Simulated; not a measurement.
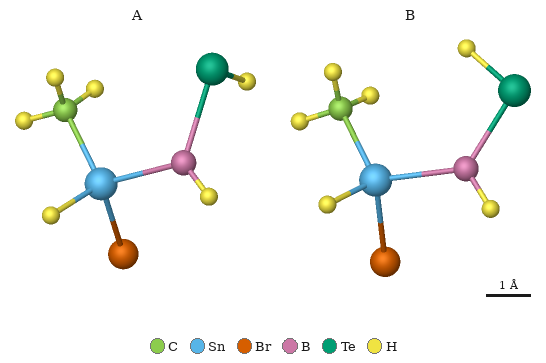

Two geometries of CH6BBrSnTe, drawn at one scale. One is the start of a relaxation, the other its converged end. A ball-and-stick model, seen at a tilt.

Method: RHF/def2-SVP. Settings: no spin polarisation; force threshold 0.015 eV/Å; at most 40 steps.

> Which of the two is the end point?

Structure B is the relaxed one. The run was meant to prepare an end point of a later path (torsion) calculation, from a guessed geometry; whether the relaxed structure still is that end point isn't judged here. An H atom moves most after the best rigid fit: 1.61 Å. Largest moves by element: H 1.61 Å, Te 0.84 Å, Br 0.39 Å, B 0.29 Å, C 0.13 Å, Sn 0.13 Å. Among the contacts that change: B–Te 2.270 → 2.132 Å, B–H 1.106 → 1.194 Å, H–Sn 1.793 → 1.710 Å, C–H 1.169 → 1.091 Å. Bond angles that change, for instance: Sn–B–Te 116.8° → 126.2°, B–Te–H 89.2° → 98.1°, Te–B–H 122.0° → 113.7°. Among other motions, groups turn about B–Te by about 85°. After 23 accepted moves (25 points after the start) the energy has fallen by 25.9 kcal/mol. Largest force component: 2.6 eV/Å at the start, 0.008 eV/Å at the end. The line search rejected the trial steps at points 9, 24 of the run, counted from 0.

Timing: the run behind this (11 atoms in its input) took 2.5 min of wall time on 2 threads of Arm Neoverse V1, with a peak memory of 0.5 GiB. The command was `dft run input.yaml --threads 2 --pin off --max-ram 3072MiB --backend cpu --events-out ev --progress --plain --runs-dir out`. The host was shared with other jobs. The program was a development build.
